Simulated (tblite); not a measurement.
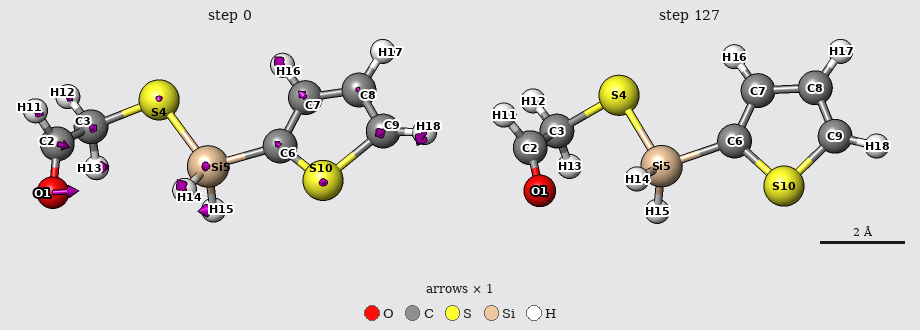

The structure of C6H8OS2Si before (left) and after (right) a relaxation, at one scale. The purple arrows give the displacements, at their true length.

Style: ball-and-stick. Shown at a tilt.

These are results of GFN2-xTB geometry optimisation, gas phase in tblite, not measurements. 

Question: What changed between the two?

Answer: After 127 geometry steps the energy has fallen by 36.0 kcal/mol. O1 moves most after the best rigid fit: 0.66 Å. Largest moves by element: O 0.66 Å, H 0.49 Å, C 0.33 Å, Si 0.25 Å, S 0.23 Å. Some distances before and after: C6–S10 1.556 → 1.735 Å, C9–S10 1.869 → 1.718 Å, C7–C8 1.355 → 1.410 Å, C3–H13 1.138 → 1.088 Å. Bond angles that change, for instance: C2–C3–S4 115.6° → 100.5°, S10–C9–H18 132.7° → 119.4°, C8–C9–S10 98.7° → 112.1°. The run took 1.4 s on 1 thread of Arm Neoverse V1 (shared host).
